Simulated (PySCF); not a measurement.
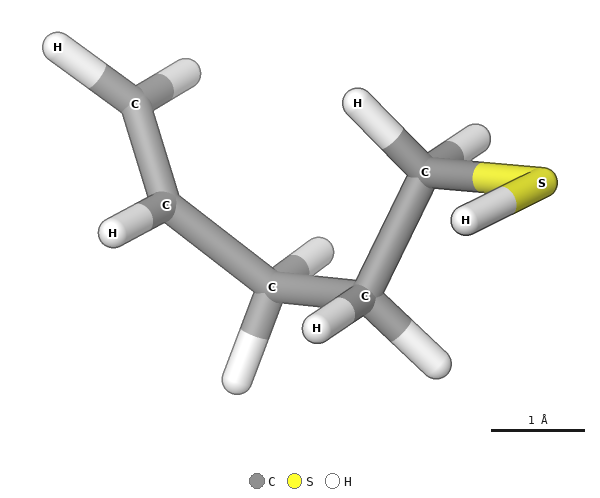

The input geometry (stick view, seen at a tilt). Bond lengths as drawn: C–C 1.32 to 1.53 Å, C–H 1.08 to 1.09 Å, C–S 1.83 Å and H–S 1.33 Å.

Run report: C5H10S, NMR shielding calculation

The run: NMR shielding calculation of C5H10S, SMILES C=CCCCS. Method and program: GIAO BP86/aug-pcSseg-1 NMR shielding, non-relativistic, gas phase (PySCF 2.14.0).

The geometry comes from this level: GFN2-xTB. Figures and captions count atoms from 1; the log counts them from 0 in places.

Input file
```
{"job": {"kind": "nmr", "xc": "BP86", "basis": "aug-pcSseg-1", "pop": true}, "charge": 0, "multiplicity": 1}
C      2.303901     0.673289     0.656386
C      1.345567     0.718456    -0.249248
C      0.618554    -0.474978    -0.782336
C     -0.888877    -0.380808    -0.521071
C     -1.190558    -0.410542     0.967976
S     -2.985079    -0.386099     1.307869
H      2.798360     1.561472     1.011360
H      2.641036    -0.259119     1.079225
H      1.027481     1.669866    -0.657327
H      0.776001    -0.533652    -1.862922
H      1.014322    -1.386293    -0.330546
H     -1.274494     0.547058    -0.952668
H     -1.398418    -1.215485    -1.007037
H     -0.836830    -1.336936     1.420454
H     -0.732922     0.432742     1.485713
H     -3.225641     0.789973     0.731337
```

The first line tells a small driver script what to run in PySCF; the rest is the geometry in Å.

Hardware: 1 CPU thread, shared host.

Command:
```bash
OMP_NUM_THREADS=1 python <driver script> task.json out
```

What the program printed
```
coarse grid: 13256 points
cycle   1  E = -594.5832420399  dE =  3.546e-01  |g| = 5.466e-01  |ddm| = 6.647e+00
cycle   2  E = -594.4848724447  dE =  9.837e-02  |g| = 8.128e-01  |ddm| = 2.943e+00
cycle   3  E = -594.6669184227  dE = -1.820e-01  |g| = 1.070e-01  |ddm| = 2.045e+00
cycle   4  E = -594.6696305628  dE = -2.712e-03  |g| = 5.010e-02  |ddm| = 4.464e-01
cycle   5  E = -594.6701768016  dE = -5.462e-04  |g| = 1.927e-02  |ddm| = 1.106e-01
cycle   6  E = -594.6702679485  dE = -9.115e-05  |g| = 7.244e-03  |ddm| = 4.691e-02
cycle   7  E = -594.6702809502  dE = -1.300e-05  |g| = 1.629e-03  |ddm| = 1.501e-02
cycle   8  E = -594.6702815976  dE = -6.474e-07  |g| = 3.453e-04  |ddm| = 4.344e-03
final grid: 121512 points
cycle   9  E = -594.7249809565  dE = -6.668e-05  |g| = 5.192e-03  |ddm| = 3.315e-01
cycle  10  E = -594.7249676770  dE =  1.328e-05  |g| = 8.632e-03  |ddm| = 3.196e-02
cycle  11  E = -594.7249873993  dE = -1.972e-05  |g| = 1.234e-03  |ddm| = 2.033e-02
cycle  12  E = -594.7249878151  dE = -4.158e-07  |g| = 4.419e-04  |ddm| = 3.757e-03
cycle  13  E = -594.7249878596  dE = -4.447e-08  |g| = 1.787e-04  |ddm| = 1.048e-03
cycle  14  E = -594.7249878680  dE = -8.421e-09  |g| = 4.543e-05  |ddm| = 4.297e-04
cycle  15  E = -594.7249878685  dE = -5.166e-10  |g| = 8.943e-06  |ddm| = 1.362e-04
```

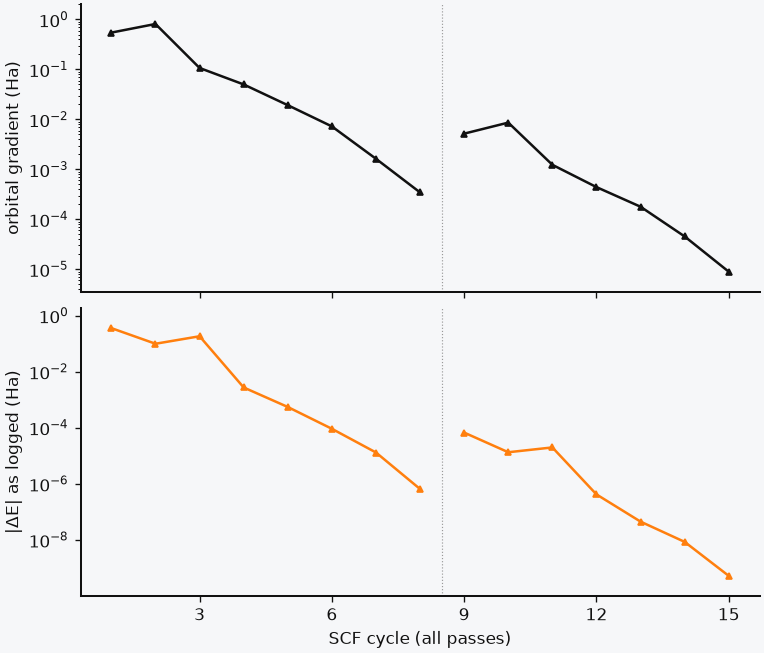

Convergence of the self-consistent field: orbital gradient and size of the energy change against the SCF cycle. The dotted line marks the change from a coarse to the final integration grid. The first 8 cycles use a coarse grid, the final grid takes over at cycle 9, and the field converges after 15 cycles in all.

```
converged SCF energy = -594.7249878685

GIAO shielding tensors (ppm)
atom      isotropic    diamagn.    paramagn.     s11        s22        s33       span
  0 C       61.553     275.084    -213.531    -45.702     78.579    151.782    197.484
  1 C       34.307     253.382    -219.075    -80.703     37.015    146.610    227.313
  2 C      139.346     262.103    -122.757    127.185    139.442    151.412     24.227
  3 C      139.616     255.193    -115.577    121.137    134.821    162.890     41.753
  4 C      148.447     261.458    -113.011    128.208    150.940    166.194     37.986
  5 S      562.794    1055.848    -493.054    415.222    481.570    791.590    376.368
  6 H       26.389      29.487      -3.098     23.380     25.664     30.122      6.742
  7 H       26.307      34.160      -7.854     22.817     26.078     30.025      7.208
  8 H       25.572      35.294      -9.722     22.603     25.638     28.476      5.873
  9 H       28.947      31.796      -2.849     24.780     27.686     34.376      9.596
 10 H       29.664      31.845      -2.182     26.683     29.010     33.298      6.615
 11 H       30.127      32.909      -2.781     25.973     30.993     33.416      7.442
 12 H       29.471      34.273      -4.802     25.274     29.923     33.217      7.944
 13 H       29.882      32.160      -2.279     24.349     30.279     35.017     10.669
 14 H       28.348      32.463      -4.116     21.155     29.257     34.631     13.476
 15 H       30.478      27.350       3.128     23.628     29.210     38.596     14.968
```

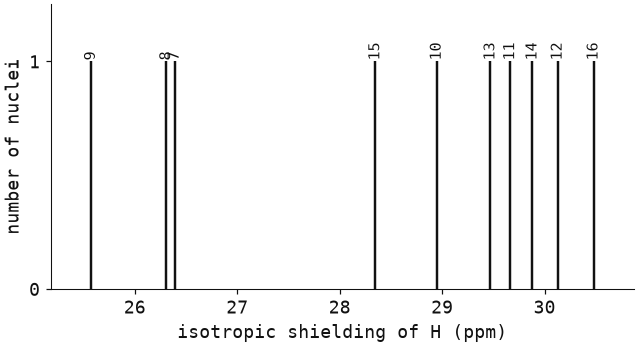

Isotropic shieldings of the hydrogen nuclei in this fixed geometry, labelled by atom number; shielding grows to the right, so chemical shift grows to the left. The least shielded is H9 (25.6 ppm), the most shielded H16 (30.5 ppm).

Summary

```csv
quantity,value
outcome,converged
total energy,−594.724988 hartree
HOMO,−5.58 eV
LUMO,−1.01 eV
dipole moment,1.70 D
"isotropic shielding, C",34.3 to 148.4 ppm
"isotropic shielding, S",562.8 ppm
"isotropic shielding, H",25.6 to 30.5 ppm
wall time,56 s
peak memory,0.75 GiB
```

Remarks

Settings chosen away from the usual ones: BP86/aug-pcSseg-1.

Hardware used: one thread of Arm Neoverse V1. The machine was shared with other jobs.
